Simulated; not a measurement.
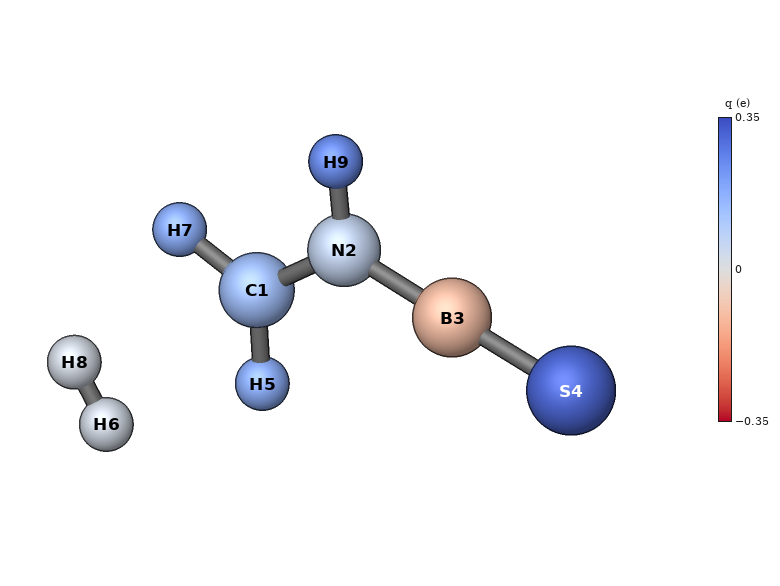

Atoms are coloured by their Mulliken charges. Charge +1, singlet. The geometry was computed by an optimisation with PBE-D4/def2-SVP. No frequency run is at hand to confirm it as a minimum. Method: RKS PBE-D4/def2-SVP.

List the Mulliken charges.

| atom | value (e) |
| --- | --- |
| C1 | 0.13 |
| N2 | 0.06 |
| B3 | −0.10 |
| S4 | 0.30 |
| H5 | 0.17 |
| H6 | 0.02 |
| H7 | 0.17 |
| H8 | 0.02 |
| H9 | 0.23 |

Mulliken values depend strongly on the basis set and can even reverse the polarity of a bond.

The run behind this (9 atoms in its input) took 25 s (wall time) on 2 threads of Arm Neoverse V1. The host was shared, and the program was a development build.
